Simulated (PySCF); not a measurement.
Input

```
{"job": {"kind": "epr", "basis": "pcH-1"}, "charge": 0, "multiplicity": 2}
C     -1.965116     1.450870     0.148347
C     -1.078375     0.254672     0.145849
C     -1.307732    -0.864063    -0.804759
O      0.133369     0.418995     0.716795
Si     1.501740    -0.450923     0.808770
N      2.153982    -0.635895    -0.782405
O      2.536551     0.393447     1.721768
H     -3.010381     1.153664     0.229087
H     -1.860975     2.039128    -0.772425
H     -1.710155     2.093658     0.987109
H     -2.374589    -1.025349    -0.942121
H     -0.851828    -1.777807    -0.425477
H     -0.869908    -0.659872    -1.791758
H      1.328312    -1.668982     1.591618
H      1.578637    -1.033586    -1.506478
H      3.093367    -0.989340    -0.863671
H      2.696100     1.313413     1.529841
```

Launched as:

```sh
OMP_NUM_THREADS=1 python probes_run.py task.json out
```

Geometry: GFN2-xTB.

Method: PySCF, UKS B3LYP, pcH-1 on C H N O Si, non-relativistic, mean-field spin-orbit, GIAO.

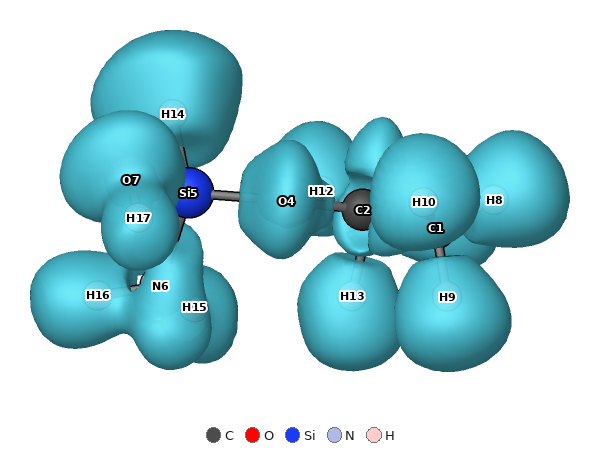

C3H10NO2Si (doublet). Isosurface of the electron localisation function at 0.75 (cyan), seen from one side. Core shells and regions of very low density are left out.

Identify the bonds, lone pairs and shells in this picture.

At this value the surface marks out seven regions around hydrogen nuclei, one region on C in which the atom's valence shell and bonds are merged, one region on O in which the atom's valence shell and bonds are merged, one joined region spread over several atoms (H, N), in which their bonds and any lone pairs are merged and one joined region spread over several atoms (H, O), in which their bonds and any lone pairs are merged.

Values along some short contacts:
C–O (1.35 Å): the ELF peaks at about 0.90 between the atoms: a polar covalent bond. C–C (1.49 Å): the ELF peaks at about 0.95 between the atoms, as expected for a covalent bond.

The PySCF run behind this (17 atoms in its input) took 63 s of wall time on one thread of Intel Xeon 6975P-C, with a peak memory of 0.96 GiB. The host was shared with other jobs, which can slow a run.
